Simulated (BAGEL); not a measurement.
# C3H7B (SMILES C=CBC) at HF/STO-3G (density fitting with qzvpp-jkfit)

Aim: the vertical ionisation energy of C3H7B at HF/STO-3G (density fitting with qzvpp-jkfit), from 2 runs. 

The results are computed with BAGEL 1.2.2.

3 further runs of the same task are left out: 1 that didn't finish, 2 set aside as unsound or not needed.

## 1. The system as given

C3H7B has 11 atoms, charge 0, and is taken as a singlet. SMILES: `C=CBC`. The coordinates come from a PBE0-D4/def2-TZVP relaxation. This is one conformer, not always the lowest.

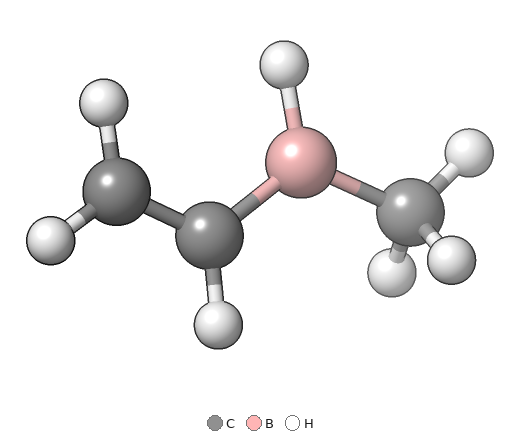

The structure, seen from a chosen angle (carbon grey, boron pink, hydrogen white).

## 2. The energy at HF/STO-3G (density fitting with qzvpp-jkfit)

Contents of input.json:

```json
{ "bagel": [

{
  "title": "molecule",
  "basis": "sto-3g",
  "df_basis": "qzvpp-jkfit",
  "angstrom": true,
  "geometry": [
    { "atom": "C", "xyz": [   -1.811200,    0.396800,    0.970100 ] },
    { "atom": "C", "xyz": [   -0.942800,   -0.124700,    0.097600 ] },
    { "atom": "B", "xyz": [    0.556800,    0.239600,    0.148600 ] },
    { "atom": "C", "xyz": [    1.587000,   -0.368900,   -0.853000 ] },
    { "atom": "H", "xyz": [   -2.871700,    0.158400,    0.964800 ] },
    { "atom": "H", "xyz": [   -1.475800,    1.092700,    1.734300 ] },
    { "atom": "H", "xyz": [   -1.331100,   -0.818800,   -0.648500 ] },
    { "atom": "H", "xyz": [    0.894500,    1.017600,    1.001800 ] },
    { "atom": "H", "xyz": [    1.279900,   -0.144300,   -1.882900 ] },
    { "atom": "H", "xyz": [    2.618100,   -0.040700,   -0.722200 ] },
    { "atom": "H", "xyz": [    1.561700,   -1.464800,   -0.790200 ] }
  ]
},
{
  "title": "hf"
},
{
  "title": "print",
  "file": "orbitals.molden",
  "orbitals": true
}

]}
```

Command:

```sh
$ BAGEL_NUM_THREADS=1 BAGEL input.json > input.out
```

The program printed:

```text
* using 1 threads per process

  ===============================================================
  ===============================================================

  *** Geometry ***

  { "atom" : "C", "xyz" : [     -3.422672,      0.749843,      1.833223 ] },
  { "atom" : "C", "xyz" : [     -1.781634,     -0.235649,      0.184437 ] },
  { "atom" : "B", "xyz" : [      1.052200,      0.452778,      0.280813 ] },
  { "atom" : "C", "xyz" : [      2.998995,     -0.697120,     -1.611936 ] },
  { "atom" : "H", "xyz" : [     -5.426727,      0.299333,      1.823208 ] },
  { "atom" : "H", "xyz" : [     -2.788858,      2.064904,      3.277352 ] },
  { "atom" : "H", "xyz" : [     -2.515414,     -1.547308,     -1.225487 ] },
  { "atom" : "H", "xyz" : [      1.690360,      1.922985,      1.893128 ] },
  { "atom" : "H", "xyz" : [      2.418660,     -0.272687,     -3.558165 ] },
  { "atom" : "H", "xyz" : [      4.947492,     -0.076912,     -1.364760 ] },
  { "atom" : "H", "xyz" : [      2.951185,     -2.768071,     -1.493262 ] },

  Number of auxiliary basis functions:      426

  Since a DF basis is specified, we compute 2- and 3-index integrals:
    o Being stored without compression. Storage requirement is 0.002 GB

  Number of basis functions:       27
  Number of electrons      :       30

    * METHOD: MOLECULE                             0.13

  *** RHF ***

  === Nuclear Repulsion ===
    98.7222506108

      * DIIS with orbital gradients will be used.

  === RHF iteration (sto-3g) ===
      0       -140.58584753          0.00945958           0.01
      1       -140.61834546          0.00269210           0.01
      2       -140.62068815          0.00108921           0.01
      3       -140.62093712          0.00011758           0.01
      4       -140.62094259          0.00003799           0.01
      5       -140.62094332          0.00000600           0.01
      6       -140.62094333          0.00000204           0.01
      7       -140.62094334          0.00000053           0.01
      8       -140.62094334          0.00000012           0.01
      9       -140.62094334          0.00000005           0.01
     10       -140.62094334          0.00000001           0.01
     11       -140.62094334          0.00000000           0.01
    * SCF iteration converged.

    * Permanent dipole moment:
           (    0.237092,     0.048670,    -0.006413) a.u.

    * METHOD: HF                                   0.15

    * METHOD: PRINT                                0.00

  ===============================================================
```

Wall time 0.44 s (1 thread of Arm Neoverse V2, shared host); peak memory 0.084 GiB.

## 3. The doublet cation, same level

Contents of calc.json:

```json
{ "bagel": [

{
  "title": "molecule",
  "basis": "sto-3g",
  "df_basis": "qzvpp-jkfit",
  "angstrom": true,
  "geometry": [
    { "atom": "C", "xyz": [   -1.811200,    0.396800,    0.970100 ] },
    { "atom": "C", "xyz": [   -0.942800,   -0.124700,    0.097600 ] },
    { "atom": "B", "xyz": [    0.556800,    0.239600,    0.148600 ] },
    { "atom": "C", "xyz": [    1.587000,   -0.368900,   -0.853000 ] },
    { "atom": "H", "xyz": [   -2.871700,    0.158400,    0.964800 ] },
    { "atom": "H", "xyz": [   -1.475800,    1.092700,    1.734300 ] },
    { "atom": "H", "xyz": [   -1.331100,   -0.818800,   -0.648500 ] },
    { "atom": "H", "xyz": [    0.894500,    1.017600,    1.001800 ] },
    { "atom": "H", "xyz": [    1.279900,   -0.144300,   -1.882900 ] },
    { "atom": "H", "xyz": [    2.618100,   -0.040700,   -0.722200 ] },
    { "atom": "H", "xyz": [    1.561700,   -1.464800,   -0.790200 ] }
  ]
},
{
  "title": "uhf",
  "charge": 1,
  "nopen": 1
},
{
  "title": "print",
  "file": "orbitals.molden",
  "orbitals": true
}

]}
```

Command:

```sh
$ BAGEL_NUM_THREADS=1 BAGEL calc.json > calc.out
```

The program printed:

```text
* using 1 threads per process

  ===============================================================
  ===============================================================

  *** Geometry ***

  { "atom" : "C", "xyz" : [     -3.422672,      0.749843,      1.833223 ] },
  { "atom" : "C", "xyz" : [     -1.781634,     -0.235649,      0.184437 ] },
  { "atom" : "B", "xyz" : [      1.052200,      0.452778,      0.280813 ] },
  { "atom" : "C", "xyz" : [      2.998995,     -0.697120,     -1.611936 ] },
  { "atom" : "H", "xyz" : [     -5.426727,      0.299333,      1.823208 ] },
  { "atom" : "H", "xyz" : [     -2.788858,      2.064904,      3.277352 ] },
  { "atom" : "H", "xyz" : [     -2.515414,     -1.547308,     -1.225487 ] },
  { "atom" : "H", "xyz" : [      1.690360,      1.922985,      1.893128 ] },
  { "atom" : "H", "xyz" : [      2.418660,     -0.272687,     -3.558165 ] },
  { "atom" : "H", "xyz" : [      4.947492,     -0.076912,     -1.364760 ] },
  { "atom" : "H", "xyz" : [      2.951185,     -2.768071,     -1.493262 ] },

  Number of auxiliary basis functions:      426

  Since a DF basis is specified, we compute 2- and 3-index integrals:
    o Being stored without compression. Storage requirement is 0.002 GB

  Number of basis functions:       27
  Number of electrons      :       30

    * METHOD: MOLECULE                             0.13

  *** Open-shell HF ***

  === Nuclear Repulsion ===
    98.7222506108

      * DIIS with orbital gradients will be used.

  === UHF iteration (sto-3g) ===
      0       -140.25034063          0.03218311           0.02
      1       -140.33312772          0.00586396           0.02
      2       -140.33656390          0.00161354           0.02
      3       -140.33695457          0.00043811           0.02
      4       -140.33701062          0.00022628           0.02
      5       -140.33703649          0.00011670           0.02
      6       -140.33704444          0.00004529           0.02
      7       -140.33704539          0.00000835           0.02
      8       -140.33704553          0.00000138           0.02
      9       -140.33704557          0.00000048           0.02
     10       -140.33704558          0.00000031           0.02
     11       -140.33704558          0.00000021           0.02
     12       -140.33704559          0.00000011           0.02
     13       -140.33704559          0.00000008           0.02
     14       -140.33704559          0.00000004           0.02
     15       -140.33704559          0.00000001           0.02
     16       -140.33704559          0.00000001           0.02
    * SCF iteration converged.

    * S^2 (UHF) is 0.7536

    * Permanent dipole moment:
           (    1.966128,    -0.127495,    -0.671200) a.u.

    * METHOD: UHF                                  0.42

    * METHOD: PRINT                                0.00

  ===============================================================
```

Run time: 0.7 s. Hardware: 1 thread of Arm Neoverse V2, shared host; peak memory 0.084 GiB.

## 4. Summary of results

Level: HF/STO-3G (density fitting with qzvpp-jkfit).

| quantity | value |
| --- | --- |
| singlet C3H7B: total energy | -140.62094 Eh |
| singlet C3H7B: dipole moment | 0.62 D |
| singlet C3H7B: HOMO energy | -8.95 eV |
| singlet C3H7B: LUMO energy | 5.74 eV |
| singlet C3H7B: HOMO–LUMO gap | 14.69 eV |
| doublet cation: total energy | -140.33705 Eh |
| doublet cation: ⟨S²⟩ | 0.754 |
| vertical ionisation energy (to the doublet cation) | 7.725 eV |

What this shows: Removing an electron at fixed nuclei costs 7.73 eV (178 kcal/mol). −ε(HOMO) before ionisation, 8.95 eV, is 1.22 eV above this ionisation energy. In a minimal basis such a difference can be off by several eV, whatever the method.
